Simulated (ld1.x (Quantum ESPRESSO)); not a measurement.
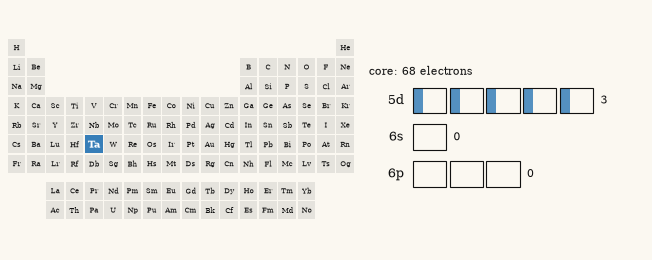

Left, the place of tantalum in the periodic table; right, the valence shells of the reference configuration: a box for each of the 2l + 1 orbitals, shaded by the share of the shell that is filled, with the electron count at the right.

Run report: Ta, pseudopotential generation (part 1 of 2)

- system: tantalum (Ta, Z = 73), core [Xe] 4f14, reference valence 5d3 6s0 6p0 (an ion of charge +2), valence charge 5.
- method: TM potential, BLYP, scalar-relativistic, made with ld1.x (Quantum ESPRESSO) 7.5

The input:
```
 &input
   title='Ta', zed=73., rel=1, dft='BLYP', iswitch=3,
   config='[Xe] 4f14 5d3 6s0 6p0',
   nld=3, rlderiv=3.10, eminld=-3.0, emaxld=5.0, deld=0.02
 /
 &inputp
   pseudotype=2, tm=.true., lloc=1,
   nlcc=.true., rcore=1.95,
   file_pseudopw='Ta.UPF', file_wfcaegen='ae.wfc', file_wfcncgen='nc.wfc', file_beta='beta', file_chi='chi'
 /
3
6S  1  0   0.00   0.00  2.85  2.85  0.0
5D  3  2   3.00   0.00  2.35  2.35  0.0
6P  2  1   0.00   0.00  2.80  2.80  0.0
 &test
   configts(1)='5d3 6s0 6p0'
 /
```

Input of the test run:
```
 &input
   title='Ta', zed=73., rel=1, dft='BLYP', iswitch=2,
   config='[Xe] 4f14 5d3 6s0 6p0'
 /
 &test
   file_pseudo='Ta.UPF', nconf=8,
   configts(1)='5d3 6s0 6p0',
   configts(2)='5d3 6s2 6p0',
   configts(3)='5d3 6s1 6p0',
   configts(4)='5d2 6s0 6p0',
   configts(5)='5d3 6s1 6p1',
   configts(6)='5d2 6s2 6p1',
   configts(7)='5d4 6s1 6p0',
   configts(8)='5d3 6s1.5 6p0'
 /
```

Run as:
```bash
ld1.x < Ta.in > Ta.out
```

The program's output:
```
     Program LD1 v.7.5
     --------------------------- All-electron run ----------------------------

     Ta
     scalar relativistic calculation

     atomic number is 73.00
     dft =BLYP   lsd =0 sic =0 latt =0  beta=0.20 tr2=1.0E-14
     Exchange-correlation= BLYP
                           (   1   3   1   3   0   0   0)
     mesh =1273 r(mesh) = 100.43799 a.u. xmin = -7.00 dx = 0.01250
     1 Ry =  13.60569312 eV, c = 137.03599908

     n l     nl                  e(Ry)          e(Ha)          e(eV)
     1 0     1S 1( 2.00)     -4953.4287     -2476.7144    -67394.8312
     2 0     2S 1( 2.00)      -851.9951      -425.9975    -11591.9833
     2 1     2P 1( 6.00)      -746.7424      -373.3712    -10159.9485
     3 0     3S 1( 2.00)      -196.0393       -98.0196     -2667.2503
     3 1     3P 1( 6.00)      -164.7420       -82.3710     -2241.4296
     4 0     4S 1( 2.00)       -40.8593       -20.4297      -555.9196
     4 1     4P 1( 6.00)       -30.5941       -15.2971      -416.2540
     3 2     3D 1(10.00)      -128.2368       -64.1184     -1744.7501
     5 0     5S 1( 2.00)        -6.5028        -3.2514       -88.4754
     5 1     5P 1( 6.00)        -4.0308        -2.0154       -54.8421
     4 2     4D 1(10.00)       -17.4615        -8.7307      -237.5758
     4 3     4F 1(14.00)        -2.9501        -1.4750       -40.1376
     5 2     5D 1( 3.00)        -1.3451        -0.6726       -18.3011
     6 0     6S 1( 0.00)        -1.3671        -0.6836       -18.6004
     6 1     6P 1( 0.00)        -0.9336        -0.4668       -12.7022

     final scf error:  7.8E-15 reached in  24 iterations

     Etot =  -31209.276006 Ry,  -15604.638003 Ha, -424623.831924 eV

     Ekin =   34297.692841 Ry,   17148.846421 Ha,  466643.883623 eV
     Encl =  -77000.967167 Ry,  -38500.483583 Ha,-1047651.529447 eV
     Eh   =   12125.273969 Ry,    6062.636985 Ha,  164972.756655 eV
     Exc  =    -631.275649 Ry,    -315.637824 Ha,   -8588.942755 eV

     normalization and overlap integrals

     s(1S/1S) =  1.000000  <r> =   0.0187  <r2> =    0.0005  r(max) =   0.0116
     s(2S/2S) =  1.000000  <r> =   0.0789  <r2> =    0.0074  r(max) =   0.0670
     s(2P/2P) =  1.000000  <r> =   0.0706  <r2> =    0.0061  r(max) =   0.0549
     s(3S/3S) =  1.000000  <r> =   0.2048  <r2> =    0.0479  r(max) =   0.1891
     s(3P/3P) =  1.000000  <r> =   0.2049  <r2> =    0.0487  r(max) =   0.1868
     s(4S/4S) =  1.000000  <r> =   0.4587  <r2> =    0.2376  r(max) =   0.4262
     s(4P/4P) =  1.000000  <r> =   0.4877  <r2> =    0.2706  r(max) =   0.4480
     s(3D/3D) =  1.000000  <r> =   0.1856  <r2> =    0.0404  r(max) =   0.1510
     s(5S/5S) =  1.000000  <r> =   1.0997  <r2> =    1.3601  r(max) =   0.9847
     s(5P/5P) =  1.000000  <r> =   1.2916  <r2> =    1.8933  r(max) =   1.1298
     s(4D/4D) =  1.000000  <r> =   0.5231  <r2> =    0.3173  r(max) =   0.4593
     s(4F/4F) =  1.000000  <r> =   0.6393  <r2> =    0.5204  r(max) =   0.4424
     s(5D/5D) =  1.000000  <r> =   2.0004  <r2> =    4.7149  r(max) =   1.5637
     s(6S/6S) =  1.000000  <r> =   2.8944  <r2> =    9.3789  r(max) =   2.5781
     s(6P/6P) =  1.000000  <r> =   3.6179  <r2> =   14.6652  r(max) =   3.2286

     ------------------------ End of All-electron run ------------------------

     --------------------- Generating NC pseudopotential ---------------------

      Generating local pot.: lloc=1, matching radius rcloc =   2.8000

      Computing core charge for nlcc:

       r > 1.96 : true rho core
       r < 1.96 : rho core = a sin(br)/r    a=   2.40  b=   1.39

      Integrated core pseudo-charge :   4.20

      Wfc   6S  rcut= 2.885  Using Troullier-Martins method

      Wfc   5D  rcut= 2.362  Using Troullier-Martins method

     ------------------- End of pseudopotential generation -------------------

     --------------------------- All-electron run ----------------------------

     Ta
     scalar relativistic calculation

     atomic number is 73.00
     dft =BLYP   lsd =0 sic =0 latt =0  beta=0.20 tr2=1.0E-14
     Exchange-correlation= BLYP
                           (   1   3   1   3   0   0   0)
     mesh =1273 r(mesh) = 100.43799 a.u. xmin = -7.00 dx = 0.01250
     1 Ry =  13.60569312 eV, c = 137.03599908

     n l     nl                  e(Ry)          e(Ha)          e(eV)
     1 0     1S 1( 2.00)     -4953.4287     -2476.7144    -67394.8312
     2 0     2S 1( 2.00)      -851.9951      -425.9975    -11591.9833
     2 1     2P 1( 6.00)      -746.7424      -373.3712    -10159.9485
     3 0     3S 1( 2.00)      -196.0393       -98.0196     -2667.2503
     3 1     3P 1( 6.00)      -164.7420       -82.3710     -2241.4296
     4 0     4S 1( 2.00)       -40.8593       -20.4297      -555.9196
     4 1     4P 1( 6.00)       -30.5941       -15.2971      -416.2540
     3 2     3D 1(10.00)      -128.2368       -64.1184     -1744.7501
     5 0     5S 1( 2.00)        -6.5028        -3.2514       -88.4754
     5 1     5P 1( 6.00)        -4.0308        -2.0154       -54.8421
     4 2     4D 1(10.00)       -17.4615        -8.7307      -237.5758
     4 3     4F 1(14.00)        -2.9501        -1.4750       -40.1376
     5 2     5D 1( 3.00)        -1.3451        -0.6726       -18.3011
     6 0     6S 1( 0.00)        -1.3671        -0.6836       -18.6004
     6 1     6P 1( 0.00)        -0.9336        -0.4668       -12.7022

     final scf error:  7.8E-15 reached in  24 iterations

     Etot =  -31209.276006 Ry,  -15604.638003 Ha, -424623.831924 eV

     Ekin =   34297.692841 Ry,   17148.846421 Ha,  466643.883623 eV
     Encl =  -77000.967167 Ry,  -38500.483583 Ha,-1047651.529447 eV
     Eh   =   12125.273969 Ry,    6062.636985 Ha,  164972.756655 eV
     Exc  =    -631.275649 Ry,    -315.637824 Ha,   -8588.942755 eV

     normalization and overlap integrals

     s(1S/1S) =  1.000000  <r> =   0.0187  <r2> =    0.0005  r(max) =   0.0116
     s(2S/2S) =  1.000000  <r> =   0.0789  <r2> =    0.0074  r(max) =   0.0670
     s(2P/2P) =  1.000000  <r> =   0.0706  <r2> =    0.0061  r(max) =   0.0549
     s(3S/3S) =  1.000000  <r> =   0.2048  <r2> =    0.0479  r(max) =   0.1891
     s(3P/3P) =  1.000000  <r> =   0.2049  <r2> =    0.0487  r(max) =   0.1868
     s(4S/4S) =  1.000000  <r> =   0.4587  <r2> =    0.2376  r(max) =   0.4262
     s(4P/4P) =  1.000000  <r> =   0.4877  <r2> =    0.2706  r(max) =   0.4480
     s(3D/3D) =  1.000000  <r> =   0.1856  <r2> =    0.0404  r(max) =   0.1510
     s(5S/5S) =  1.000000  <r> =   1.0997  <r2> =    1.3601  r(max) =   0.9847
     s(5P/5P) =  1.000000  <r> =   1.2916  <r2> =    1.8933  r(max) =   1.1298
     s(4D/4D) =  1.000000  <r> =   0.5231  <r2> =    0.3173  r(max) =   0.4593
     s(4F/4F) =  1.000000  <r> =   0.6393  <r2> =    0.5204  r(max) =   0.4424
     s(5D/5D) =  1.000000  <r> =   2.0004  <r2> =    4.7149  r(max) =   1.5637
     s(6S/6S) =  1.000000  <r> =   2.8944  <r2> =    9.3789  r(max) =   2.5781
     s(6P/6P) =  1.000000  <r> =   3.6179  <r2> =   14.6652  r(max) =   3.2286

     ------------------------ End of All-electron run ------------------------

     Computing logarithmic derivative in   3.09043
     Computing logarithmic derivative in   3.09043
     Computing the partial wave expansion
     R is outside the sphere for l=    0 j= 0.00
       no projector for channel:   1
     R is outside the sphere for l=    2 j= 0.00

     ---------------------- Testing the pseudopotential ----------------------

     Ta
     scalar relativistic calculation

     atomic number is 73.00   valence charge is  5.00
     dft =BLYP   lsd =0 sic =0 latt =0  beta=0.20 tr2=1.0E-14
     mesh =1273 r(mesh) = 100.43799 xmin = -7.00 dx = 0.01250

     n l     nl             e AE (Ry)        e PS (Ry)    De AE-PS (Ry)
     3 2     5D   1( 3.00)       -1.34511       -1.34511        0.00000
     1 0     6S   1( 0.00)       -1.36711       -1.36711        0.00000
     2 1     6P   1( 0.00)       -0.93359       -0.93359       -0.00000

     eps = 1.1E-16  iter =  4

     Etot =  -31209.276006 Ry,  -15604.638003 Ha, -424623.831924 eV
     Etotps =   -11.307867 Ry,      -5.653934 Ha,    -153.851374 eV

     Ekin =       9.301447 Ry,       4.650724 Ha,     126.552635 eV
     Encl =      -9.825648 Ry,      -4.912824 Ha,    -133.684749 eV
     Ehrt =       4.069814 Ry,       2.034907 Ha,      55.372640 eV
     Ecxc =      -5.972681 Ry,      -2.986341 Ha,     -81.262470 eV
     (Ecc =      -3.398539 Ry,      -1.699270 Ha,     -46.239480 eV)
     Epseu=      -8.880799 Ry,      -4.440400 Ha,    -120.829430 eV

     ---------------------- End of pseudopotential test ----------------------
```

Output of the test run (extracts):
```
     ---------------------- Testing the pseudopotential ----------------------

     Ta
     scalar relativistic calculation

     atomic number is 73.00   valence charge is  5.00
     dft =BLYP   lsd =0 sic =0 latt =0  beta=0.20 tr2=1.0E-14
     mesh =1273 r(mesh) = 100.43799 xmin = -7.00 dx = 0.01250

     n l     nl             e AE (Ry)        e PS (Ry)    De AE-PS (Ry)
     3 2     5D   1( 3.00)       -1.34511       -1.34511        0.00000
     1 0     6S   1( 0.00)       -1.36711       -1.36711        0.00000
     2 1     6P   1( 0.00)       -0.93359       -0.93359       -0.00000

     eps = 3.9E-17  iter =  4

     Etot =  -31209.276005 Ry,  -15604.638003 Ha, -424623.831920 eV
     Etotps =   -11.307867 Ry,      -5.653934 Ha,    -153.851374 eV

     Ekin =       9.301447 Ry,       4.650724 Ha,     126.552635 eV
     Encl =      -9.825648 Ry,      -4.912824 Ha,    -133.684749 eV
     Ehrt =       4.069814 Ry,       2.034907 Ha,      55.372640 eV
     Ecxc =      -5.972681 Ry,      -2.986341 Ha,     -81.262470 eV
     (Ecc =      -3.398539 Ry,      -1.699270 Ha,     -46.239480 eV)
     Epseu=      -8.880799 Ry,      -4.440400 Ha,    -120.829430 eV

     ---------------------- End of pseudopotential test ----------------------

     ---------------------- Testing the pseudopotential ----------------------

     Ta
     scalar relativistic calculation

     atomic number is 73.00   valence charge is  5.00
     dft =BLYP   lsd =0 sic =0 latt =0  beta=0.20 tr2=1.0E-14
     mesh =1273 r(mesh) = 100.43799 xmin = -7.00 dx = 0.01250

     n l     nl             e AE (Ry)        e PS (Ry)    De AE-PS (Ry)
     3 2     5D   1( 3.00)       -0.25369       -0.25463        0.00094
     1 0     6S   1( 2.00)       -0.39069       -0.39138        0.00069
     2 1     6P   1( 0.00)       -0.09561       -0.09614        0.00053

     eps = 7.7E-15  iter = 10

     Etot =  -31210.999283 Ry,  -15605.499641 Ha, -424647.278301 eV
     Etotps =   -13.031732 Ry,      -6.515866 Ha,    -177.305740 eV
     dEtot_ae =      -1.723277 Ry
     dEtot_ps =      -1.723864 Ry,   Delta E=       0.000587 Ry

     Ekin =       8.742602 Ry,       4.371301 Ha,     118.949158 eV
     Encl =     -15.375030 Ry,      -7.687515 Ha,    -209.187935 eV
     Ehrt =       8.477288 Ry,       4.238644 Ha,     115.339381 eV
     Ecxc =      -6.713281 Ry,      -3.356640 Ha,     -91.338839 eV
     (Ecc =      -3.398539 Ry,      -1.699270 Ha,     -46.239480 eV)
     Epseu=      -8.163311 Ry,      -4.081656 Ha,    -111.067505 eV

     ---------------------- End of pseudopotential test ----------------------

     ---------------------- Testing the pseudopotential ----------------------

     Ta
     scalar relativistic calculation

     atomic number is 73.00   valence charge is  5.00
     dft =BLYP   lsd =0 sic =0 latt =0  beta=0.20 tr2=1.0E-14
     mesh =1273 r(mesh) = 100.43799 xmin = -7.00 dx = 0.01250

     n l     nl             e AE (Ry)        e PS (Ry)    De AE-PS (Ry)
     3 2     5D   1( 3.00)       -0.76432       -0.76353       -0.00080
     1 0     6S   1( 1.00)       -0.85355       -0.85343       -0.00012
     2 1     6P   1( 0.00)       -0.48614       -0.48635        0.00022

     eps = 5.9E-15  iter =  8

     Etot =  -31210.382353 Ry,  -15605.191177 Ha, -424638.884550 eV
     Etotps =   -12.414206 Ry,      -6.207103 Ha,    -168.903874 eV
     dEtot_ae =      -1.106348 Ry
     dEtot_ps =      -1.106338 Ry,   Delta E=      -0.000010 Ry

     Ekin =       9.063508 Ry,       4.531754 Ha,     123.315304 eV
     Encl =     -12.725454 Ry,      -6.362727 Ha,    -173.138619 eV
     Ehrt =       6.160230 Ry,       3.080115 Ha,      83.814198 eV
     Ecxc =      -6.368413 Ry,      -3.184206 Ha,     -86.646667 eV
     (Ecc =      -3.398539 Ry,      -1.699270 Ha,     -46.239480 eV)
     Epseu=      -8.544077 Ry,      -4.272039 Ha,    -116.248091 eV

     ---------------------- End of pseudopotential test ----------------------

     ---------------------- Testing the pseudopotential ----------------------

     Ta
     scalar relativistic calculation

     atomic number is 73.00   valence charge is  5.00
     dft =BLYP   lsd =0 sic =0 latt =0  beta=0.20 tr2=1.0E-14
     mesh =1273 r(mesh) = 100.43799 xmin = -7.00 dx = 0.01250

     n l     nl             e AE (Ry)        e PS (Ry)    De AE-PS (Ry)
     3 2     5D   1( 2.00)       -2.14004       -2.16407        0.02404  !
     1 0     6S   1( 0.00)       -2.01464       -2.03299        0.01834  !
     2 1     6P   1( 0.00)       -1.49488       -1.49921        0.00433

     eps = 3.5E-17  iter =  7

     Etot =  -31207.542027 Ry,  -15603.771014 Ha, -424600.239949 eV
     Etotps =    -9.562077 Ry,      -4.781039 Ha,    -130.098692 eV
     dEtot_ae =       1.733978 Ry
     dEtot_ps =       1.745790 Ry,   Delta E=      -0.011812 Ry

     Ekin =       6.872922 Ry,       3.436461 Ha,      93.510864 eV
     Encl =      -6.616814 Ry,      -3.308407 Ha,     -90.026345 eV
     Ehrt =       1.935563 Ry,       0.967782 Ha,      26.334677 eV
     Ecxc =      -5.186437 Ry,      -2.593218 Ha,     -70.565068 eV
     (Ecc =      -3.398539 Ry,      -1.699270 Ha,     -46.239480 eV)
     Epseu=      -6.567311 Ry,      -3.283656 Ha,     -89.352821 eV

     ---------------------- End of pseudopotential test ----------------------
```

(Continued in part 2.) Outcome of the run: generated, with a spurious state above the valence levels.

The run behind this needed 1.7 s on one thread (processor not recorded).
